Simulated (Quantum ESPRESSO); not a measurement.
# Carriers in Li3SF (invented, antiperovskite type), part 4 of 5

Aim: where do the bands of Li3SF (invented, antiperovskite type) have their extrema, how heavy are electrons and holes, and what Seebeck coefficient follows?

Quantum ESPRESSO 7.5; DFT PBEsol, scalar-relativistic, plane waves, GBRV ultrasoft pseudopotentials.

So far, gap on the ground-state mesh (eV): step 2 (a first look on a coarse mesh) 2.60; step 3 (relaxing cell and atoms, occupations fixed, SCF threshold …) 3.90. The relaxed cell has a = 4.463 Å (conventional setting).

## Step 5: Bands over the whole zone

A mesh of 12×12×12 points at fixed density shows where the extrema lie and feeds the interpolation.

File nscf.in:

```
&control
  verbosity = 'high'
   calculation = 'nscf'
   prefix = 'x'
   outdir = './tmp'
   pseudo_dir = './pseudo'
/
&system
  nbnd = 22
   ibrav = 0
   nat = 5
   ntyp = 3
   ecutwfc = 45.0
   ecutrho = 270.0
   occupations = 'fixed'
/
&electrons
  diago_full_acc = .true.
  diago_thr_init = 1.0d-9
   conv_thr = 1.0d-12
   mixing_beta = 0.7
   electron_maxstep = 100
/
ATOMIC_SPECIES
 F      18.9984  F.upf
 S      32.0600  S.upf
 Li      6.9400  Li.upf
CELL_PARAMETERS angstrom
     4.463079855    0.000000000    0.000000000
     0.000000000    4.463079855    0.000000000
     0.000000000    0.000000000    4.463079855
ATOMIC_POSITIONS crystal
 F      0.000000000   0.000000000   0.000000000
 S      0.500000000   0.500000000   0.500000000
 Li     0.500000000   0.500000000   0.000000000
 Li     0.500000000   0.000000000   0.500000000
 Li     0.000000000   0.500000000   0.500000000
K_POINTS automatic
 12 12 12 0 0 0
```

On the command line:

```
$ OMP_NUM_THREADS=1 mpirun -n 4 pw.x -nk 4 -in nscf.in > nscf.out
```

Log:

```text
[banner, memory and clock lines left out]
Program PWSCF v.7.5

     Atomic positions and unit cell read from directory:
     ./tmp/x.save/

     Message from routine setup:
     using ibrav=0 with symmetry is DISCOURAGED, use correct ibrav instead

     G-vector sticks info

     bravais-lattice index     =            0
     lattice parameter (alat)  =       8.4340  a.u.
     unit-cell volume          =     599.9300 (a.u.)^3
     number of atoms/cell      =            5
     number of atomic types    =            3
     number of electrons       =        22.00
     number of Kohn-Sham states=           22
     kinetic-energy cutoff     =      45.0000  Ry
     charge density cutoff     =     270.0000  Ry
     Exchange-correlation= SLA  PW   PSX  PSC
                           (   1   4  10   8   0   0   0)

     celldm(1)=   8.433999  celldm(2)=   0.000000  celldm(3)=   0.000000
     celldm(4)=   0.000000  celldm(5)=   0.000000  celldm(6)=   0.000000

     crystal axes: (cart. coord. in units of alat)
               a(1) = (   1.000000   0.000000   0.000000 )
               a(2) = (   0.000000   1.000000   0.000000 )
               a(3) = (   0.000000   0.000000   1.000000 )

     reciprocal axes: (cart. coord. in units 2 pi/alat)
               b(1) = (  1.000000  0.000000  0.000000 )
               b(2) = (  0.000000  1.000000  0.000000 )
               b(3) = (  0.000000  0.000000  1.000000 )

     PseudoPot. # 1 for F  read from file:
     ./pseudo/F.upf
     Pseudo is Ultrasoft, Zval =  7.0
     Using radial grid of  799 points,  4 beta functions with:
                l(1) =   0
                l(2) =   0
                l(3) =   1
                l(4) =   1
     Q(r) pseudized with  8 coefficients,  rinner =    0.950   0.950   0.950

     PseudoPot. # 2 for S  read from file:
     ./pseudo/S.upf
     Pseudo is Ultrasoft + core correction, Zval =  6.0
     Using radial grid of  907 points,  6 beta functions with:
                l(1) =   0
                l(2) =   0
                l(3) =   1
                l(4) =   1
                l(5) =   2
                l(6) =   2
     Q(r) pseudized with  8 coefficients,  rinner =    1.300   1.300   1.300
                                                       1.300   1.300

     PseudoPot. # 3 for Li read from file:
     ./pseudo/Li.upf
     Pseudo is Ultrasoft, Zval =  3.0
     Using radial grid of  751 points,  5 beta functions with:
                l(1) =   0
                l(2) =   0
                l(3) =   0
                l(4) =   1
                l(5) =   1
     Q(r) pseudized with 10 coefficients,  rinner =    1.150   1.150   1.150

     atomic species   valence    mass     pseudopotential
     F                 7.00    18.99840     F ( 1.00)
     S                 6.00    32.06000     S ( 1.00)
     Li                3.00     6.94000     Li( 1.00)

     48 Sym. Ops., with inversion, found

   Cartesian axes

     site n.     atom                  positions (alat units)
         1        F      tau(   1) = (   0.0000000   0.0000000   0.0000000  )
         2        S      tau(   2) = (   0.5000000   0.5000000   0.5000000  )
         3        Li     tau(   3) = (   0.5000000   0.5000000   0.0000000  )
         4        Li     tau(   4) = (   0.5000000   0.0000000   0.5000000  )
         5        Li     tau(   5) = (   0.0000000   0.5000000   0.5000000  )

   Crystallographic axes

     site n.     atom                  positions (cryst. coord.)
         1        F      tau(   1) = (  0.0000000  0.0000000  0.0000000  )
         2        S      tau(   2) = (  0.5000000  0.5000000  0.5000000  )
         3        Li     tau(   3) = (  0.5000000  0.5000000  0.0000000  )
         4        Li     tau(   4) = (  0.5000000  0.0000000  0.5000000  )
         5        Li     tau(   5) = (  0.0000000  0.5000000  0.5000000  )

     number of k points=    84
                       cart. coord. in units 2pi/alat
        k(    1) = (   0.0000000   0.0000000   0.0000000), wk =   0.0011574
        k(    2) = (   0.0000000   0.0000000   0.0833333), wk =   0.0069444
        k(    3) = (   0.0000000   0.0000000   0.1666667), wk =   0.0069444
        k(    4) = (   0.0000000   0.0000000   0.2500000), wk =   0.0069444
        k(    5) = (   0.0000000   0.0000000   0.3333333), wk =   0.0069444
        k(    6) = (   0.0000000   0.0000000   0.4166667), wk =   0.0069444
        [...]

                       cryst. coord.
        k(    1) = (   0.0000000   0.0000000   0.0000000), wk =   0.0011574
        k(    2) = (   0.0000000   0.0000000   0.0833333), wk =   0.0069444
        k(    3) = (   0.0000000   0.0000000   0.1666667), wk =   0.0069444
        k(    4) = (   0.0000000   0.0000000   0.2500000), wk =   0.0069444
        k(    5) = (   0.0000000   0.0000000   0.3333333), wk =   0.0069444
        k(    6) = (   0.0000000   0.0000000   0.4166667), wk =   0.0069444
        [...]

     Dense  grid:    45025 G-vectors     FFT dimensions: (  45,  45,  45)

     Smooth grid:    24405 G-vectors     FFT dimensions: (  40,  40,  40)

     Dynamical RAM for                 wfc:       1.03 MB

     Dynamical RAM for     wfc (w. buffer):       1.03 MB

     Dynamical RAM for           str. fact:       2.06 MB

     Dynamical RAM for           local pot:       0.00 MB

     Dynamical RAM for          nlocal pot:       2.47 MB

     Dynamical RAM for                qrad:       3.96 MB

     Dynamical RAM for          rho,v,vnew:       4.15 MB

     Dynamical RAM for           G-vectors:       2.76 MB

     Dynamical RAM for          h,s,v(r/c):       0.09 MB

     Dynamical RAM for          <psi|beta>:       0.02 MB

     Dynamical RAM for                 psi:       2.05 MB

     Dynamical RAM for                hpsi:       2.05 MB

     Dynamical RAM for                spsi:       2.05 MB

     Dynamical RAM for      wfcinit/wfcrot:       2.06 MB

     Dynamical RAM for           addusdens:      32.98 MB

     The potential is recalculated from file :
     ./tmp/x.save/charge-density

     Starting wfcs are   23 randomized atomic wfcs

     Band Structure Calculation
     Davidson diagonalization with overlap

     Computing kpt #:     1  of    21 on this pool

     Computing kpt #:     2  of    21 on this pool

     Computing kpt #:     3  of    21 on this pool

     Computing kpt #:     4  of    21 on this pool

     Computing kpt #:     5  of    21 on this pool

     Computing kpt #:     6  of    21 on this pool

     Computing kpt #:     7  of    21 on this pool

     Computing kpt #:     8  of    21 on this pool

     Computing kpt #:     9  of    21 on this pool

     Computing kpt #:    10  of    21 on this pool

     Computing kpt #:    11  of    21 on this pool

     Computing kpt #:    12  of    21 on this pool

     Computing kpt #:    13  of    21 on this pool

     Computing kpt #:    14  of    21 on this pool

     Computing kpt #:    15  of    21 on this pool

     Computing kpt #:    16  of    21 on this pool

     Computing kpt #:    17  of    21 on this pool

     Computing kpt #:    18  of    21 on this pool

     Computing kpt #:    19  of    21 on this pool

     Computing kpt #:    20  of    21 on this pool

     Computing kpt #:    21  of    21 on this pool

     ethr =  1.00E-09,  avg # of iterations = 50.3

     End of band structure calculation

          k = 0.0000 0.0000 0.0000 (  3071 PWs)   bands (ev):

   -43.8592 -43.8427 -43.8427 -19.1033 -10.7067  -1.8560  -1.8560  -1.8560
    -0.6394  -0.6394  -0.6394   3.4432   7.2851   7.2851   9.6103   9.6103
     9.6103  10.2877  10.2877  10.2877  10.8604  10.8604

          k = 0.0000 0.0000 0.0833 (  3026 PWs)   bands (ev):

   -43.8589 -43.8430 -43.8427 -19.1031 -10.7106  -1.8519  -1.8387  -1.8387
    -0.6726  -0.6500  -0.6500   3.5437   7.2488   7.3080   9.2172   9.2172
     9.6476  10.1273  10.1273  10.3121  10.6950  11.5374

          k = 0.0000 0.0000 0.1667 (  3042 PWs)   bands (ev):

   -43.8582 -43.8437 -43.8427 -19.1024 -10.7212  -1.8402  -1.7894  -1.7894
    -0.7600  -0.6812  -0.6812   3.8296   7.1430   7.3758   8.5537   8.5537
     9.7323  10.0630  10.0630  10.3097  10.3812  12.6364

          k = 0.0000 0.0000 0.2500 (  3054 PWs)   bands (ev):

   -43.8570 -43.8447 -43.8427 -19.1014 -10.7355  -1.8222  -1.7154  -1.7154
    -0.8731  -0.7305  -0.7305   4.2620   6.9698   7.4843   7.9745   7.9745
     9.7959   9.8652  10.0227  10.0227  10.4821  13.7307

     [... levels at further points cut ...]
          k =-0.5000-0.5000-0.5000 (  3112 PWs)   bands (ev):

   -43.8479 -43.8479 -43.8479 -19.0920 -10.8730  -1.2442  -1.2442  -1.2442
    -1.1441  -1.1441  -1.1441   4.7468   4.7468   4.7468   9.4705   9.4705
    10.0744  10.5556  10.5556  10.5556  11.3035  14.8462

     highest occupied, lowest unoccupied level (ev):    -0.4545    3.4432

     XML data file, pseudopotentials, collected wavefunctions
```

Run time: 15 s. Hardware: 4 MPI ranks of Intel Xeon Platinum 8559C (Emerald Rapids), shared host; peak memory 0.09 GiB.

Numbers from this step:

```
gap on the band mesh : 3.898 eV
```

## Step 6: Bands along a path

The levels are followed along a path through the zone.

A path through the symmetry points, for the eye.

bands.in, as its differences from nscf.in of step 5:

```diff
@@ -2,3 +2,3 @@
   verbosity = 'high'
-   calculation = 'nscf'
+   calculation = 'bands'
    prefix = 'x'
@@ -37,3 +37,12 @@
  Li     0.000000000   0.500000000   0.500000000
-K_POINTS automatic
- 12 12 12 0 0 0
+K_POINTS crystal
+ 50
+   0.000000000  0.000000000  0.000000000 1
+   0.000000000  0.062500000  0.000000000 1
+   0.000000000  0.125000000  0.000000000 1
+   0.000000000  0.187500000  0.000000000 1
+   0.000000000  0.250000000  0.000000000 1
+   0.000000000  0.312500000  0.000000000 1
+   0.000000000  0.375000000  0.000000000 1
+   0.000000000  0.437500000  0.000000000 1
+      [... 42 more points cut here ...]
```

On the command line:

```
$ OMP_NUM_THREADS=1 mpirun -n 4 pw.x -nk 4 -in bands.in > bands.out
```

Log:

```text
[banner, memory and clock lines left out]
Program PWSCF v.7.5

     Atomic positions and unit cell read from directory:
     ./tmp/x.save/

     Message from routine setup:
     using ibrav=0 with symmetry is DISCOURAGED, use correct ibrav instead

     G-vector sticks info

     bravais-lattice index     =            0
     lattice parameter (alat)  =       8.4340  a.u.
     unit-cell volume          =     599.9300 (a.u.)^3
     number of atoms/cell      =            5
     number of atomic types    =            3
     number of electrons       =        22.00
     number of Kohn-Sham states=           22
     kinetic-energy cutoff     =      45.0000  Ry
     charge density cutoff     =     270.0000  Ry
     Exchange-correlation= SLA  PW   PSX  PSC
                           (   1   4  10   8   0   0   0)

     celldm(1)=   8.433999  celldm(2)=   0.000000  celldm(3)=   0.000000
     celldm(4)=   0.000000  celldm(5)=   0.000000  celldm(6)=   0.000000

     crystal axes: (cart. coord. in units of alat)
               a(1) = (   1.000000   0.000000   0.000000 )
               a(2) = (   0.000000   1.000000   0.000000 )
               a(3) = (   0.000000   0.000000   1.000000 )

     reciprocal axes: (cart. coord. in units 2 pi/alat)
               b(1) = (  1.000000  0.000000  0.000000 )
               b(2) = (  0.000000  1.000000  0.000000 )
               b(3) = (  0.000000  0.000000  1.000000 )

     PseudoPot. # 1 for F  read from file:
     ./pseudo/F.upf
     Pseudo is Ultrasoft, Zval =  7.0
     Using radial grid of  799 points,  4 beta functions with:
                l(1) =   0
                l(2) =   0
                l(3) =   1
                l(4) =   1
     Q(r) pseudized with  8 coefficients,  rinner =    0.950   0.950   0.950

     PseudoPot. # 2 for S  read from file:
     ./pseudo/S.upf
     Pseudo is Ultrasoft + core correction, Zval =  6.0
     Using radial grid of  907 points,  6 beta functions with:
                l(1) =   0
                l(2) =   0
                l(3) =   1
                l(4) =   1
                l(5) =   2
                l(6) =   2
     Q(r) pseudized with  8 coefficients,  rinner =    1.300   1.300   1.300
                                                       1.300   1.300

     PseudoPot. # 3 for Li read from file:
     ./pseudo/Li.upf
     Pseudo is Ultrasoft, Zval =  3.0
     Using radial grid of  751 points,  5 beta functions with:
                l(1) =   0
                l(2) =   0
                l(3) =   0
                l(4) =   1
                l(5) =   1
     Q(r) pseudized with 10 coefficients,  rinner =    1.150   1.150   1.150

     atomic species   valence    mass     pseudopotential
     F                 7.00    18.99840     F ( 1.00)
     S                 6.00    32.06000     S ( 1.00)
     Li                3.00     6.94000     Li( 1.00)

     48 Sym. Ops., with inversion, found

   Cartesian axes

     site n.     atom                  positions (alat units)
         1        F      tau(   1) = (   0.0000000   0.0000000   0.0000000  )
         2        S      tau(   2) = (   0.5000000   0.5000000   0.5000000  )
         3        Li     tau(   3) = (   0.5000000   0.5000000   0.0000000  )
         4        Li     tau(   4) = (   0.5000000   0.0000000   0.5000000  )
         5        Li     tau(   5) = (   0.0000000   0.5000000   0.5000000  )

   Crystallographic axes

     site n.     atom                  positions (cryst. coord.)
         1        F      tau(   1) = (  0.0000000  0.0000000  0.0000000  )
         2        S      tau(   2) = (  0.5000000  0.5000000  0.5000000  )
         3        Li     tau(   3) = (  0.5000000  0.5000000  0.0000000  )
         4        Li     tau(   4) = (  0.5000000  0.0000000  0.5000000  )
         5        Li     tau(   5) = (  0.0000000  0.5000000  0.5000000  )

     number of k points=    50
                       cart. coord. in units 2pi/alat
        k(    1) = (   0.0000000   0.0000000   0.0000000), wk =   0.0400000
        k(    2) = (   0.0000000   0.0625000   0.0000000), wk =   0.0400000
        k(    3) = (   0.0000000   0.1250000   0.0000000), wk =   0.0400000
        k(    4) = (   0.0000000   0.1875000   0.0000000), wk =   0.0400000
        k(    5) = (   0.0000000   0.2500000   0.0000000), wk =   0.0400000
        k(    6) = (   0.0000000   0.3125000   0.0000000), wk =   0.0400000
        [...]

                       cryst. coord.
        k(    1) = (   0.0000000   0.0000000   0.0000000), wk =   0.0400000
        k(    2) = (   0.0000000   0.0625000   0.0000000), wk =   0.0400000
        k(    3) = (   0.0000000   0.1250000   0.0000000), wk =   0.0400000
        k(    4) = (   0.0000000   0.1875000   0.0000000), wk =   0.0400000
        k(    5) = (   0.0000000   0.2500000   0.0000000), wk =   0.0400000
        k(    6) = (   0.0000000   0.3125000   0.0000000), wk =   0.0400000
        [...]

     Dense  grid:    45025 G-vectors     FFT dimensions: (  45,  45,  45)

     Smooth grid:    24405 G-vectors     FFT dimensions: (  40,  40,  40)

     Dynamical RAM for                 wfc:       1.03 MB

     Dynamical RAM for     wfc (w. buffer):       1.03 MB

     Dynamical RAM for           str. fact:       2.06 MB

     Dynamical RAM for           local pot:       0.00 MB

     Dynamical RAM for          nlocal pot:       2.47 MB

     Dynamical RAM for                qrad:       3.96 MB

     Dynamical RAM for          rho,v,vnew:       4.15 MB

     Dynamical RAM for           G-vectors:       2.76 MB

     Dynamical RAM for          h,s,v(r/c):       0.09 MB

     Dynamical RAM for          <psi|beta>:       0.02 MB

     Dynamical RAM for                 psi:       2.05 MB

     Dynamical RAM for                hpsi:       2.05 MB

     Dynamical RAM for                spsi:       2.05 MB

     Dynamical RAM for      wfcinit/wfcrot:       2.06 MB

     Dynamical RAM for           addusdens:      32.98 MB

     The potential is recalculated from file :
     ./tmp/x.save/charge-density

     Starting wfcs are   23 randomized atomic wfcs

     Band Structure Calculation
     Davidson diagonalization with overlap

     Computing kpt #:     1  of    13 on this pool

     Computing kpt #:     2  of    13 on this pool

     Computing kpt #:     3  of    13 on this pool

     Computing kpt #:     4  of    13 on this pool

     Computing kpt #:     5  of    13 on this pool

     Computing kpt #:     6  of    13 on this pool

     Computing kpt #:     7  of    13 on this pool

     Computing kpt #:     8  of    13 on this pool

     Computing kpt #:     9  of    13 on this pool

     Computing kpt #:    10  of    13 on this pool

     Computing kpt #:    11  of    13 on this pool

     Computing kpt #:    12  of    13 on this pool

     Computing kpt #:    13  of    13 on this pool

     ethr =  1.00E-09,  avg # of iterations = 50.5

     End of band structure calculation

          k = 0.0000 0.0000 0.0000 (  3071 PWs)   bands (ev):

   -43.8592 -43.8427 -43.8427 -19.1033 -10.7067  -1.8560  -1.8560  -1.8560
    -0.6394  -0.6394  -0.6394   3.4432   7.2851   7.2851   9.6103   9.6103
     9.6103  10.2877  10.2877  10.2877  10.8604  10.8604

          k = 0.0000 0.0625 0.0000 (  3030 PWs)   bands (ev):

   -43.8590 -43.8429 -43.8427 -19.1032 -10.7089  -1.8537  -1.8462  -1.8462
    -0.6584  -0.6454  -0.6454   3.5000   7.2646   7.2980   9.3698   9.3698
     9.6319  10.1591  10.1591  10.3015  10.7643  11.2990

          k = 0.0000 0.1250 0.0000 (  3030 PWs)   bands (ev):

   -43.8586 -43.8433 -43.8427 -19.1028 -10.7152  -1.8470  -1.8178  -1.8178
    -0.7112  -0.6631  -0.6631   3.6655   7.2042   7.3364   8.8838   8.8838
     9.6877  10.0883  10.0883  10.3416  10.5183  12.0644

          k = 0.0000 0.1875 0.0000 (  3050 PWs)   bands (ev):

   -43.8579 -43.8439 -43.8427 -19.1022 -10.7245  -1.8362  -1.7728  -1.7728
    -0.7871  -0.6920  -0.6920   3.9258   7.1062   7.3994   8.3970   8.3970
     9.7533  10.0522  10.0522  10.1994  10.4042  12.9354

     [... levels at further points cut ...]
          k = 0.5000 0.5000 0.0000 (  3048 PWs)   bands (ev):

   -43.8481 -43.8479 -43.8479 -19.0958 -10.8151  -1.9667  -1.9667  -1.3822
    -0.8227  -0.4545  -0.4545   3.6861   7.1046   7.1046   7.4868   7.4868
     7.5886   9.3216  10.4233  12.9269  12.9269  13.7485

     XML data file, pseudopotentials, collected wavefunctions
```

The job ended after 11 s (4 MPI ranks; peak memory 0.09 GiB; 41 s of CPU time).

The electronic bands at the labelled points (eV, zero at the Fermi or highest occupied level of the dense run; v1 is the highest filled band, c1 the lowest empty one):

```csv
point,v4,v3,v2,v1,c1,c2,c3,c4
Γ,-1.40,-0.18,-0.18,-0.18,3.90,7.74,7.74,10.06
X,-1.07,-0.63,-0.41,-0.41,6.32,6.40,7.64,7.64
M,-0.93,-0.37,0.00,0.00,4.14,7.56,7.56,7.94
Γ,-1.40,-0.18,-0.18,-0.18,3.90,7.74,7.74,10.06
R,-0.79,-0.69,-0.69,-0.69,5.20,5.20,5.20,9.93
X,-1.07,-0.63,-0.41,-0.41,6.32,6.40,7.64,7.64
jump to R,-0.79,-0.69,-0.69,-0.69,5.20,5.20,5.20,9.93
M,-0.93,-0.37,0.00,0.00,4.14,7.56,7.56,7.94
```

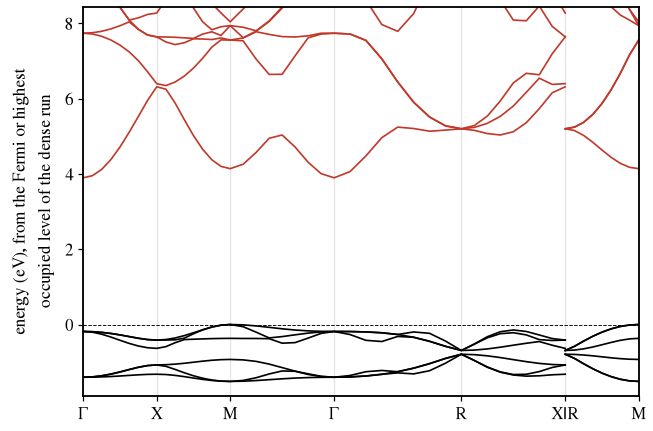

Electronic bands along the path; lines of filled and empty bands in two colours.

On this path the gap is indirect, 3.90 eV, with the valence top at M and the conduction bottom at Γ. The least direct gap is 4.08 eV.

[end of part 4 of 5]

[Launcher and loader lines and one remark on files are left out of these logs.]

[Logs are printed without paths, hosts, clocks, repeated set-up lines and the standing remarks that a program may print on its own settings, such as how far it seeks lower states.]

[Hosts, paths, dates, database ids (printed as entryN), source tags and the programs' standing remarks are cut or masked in the printed files.]
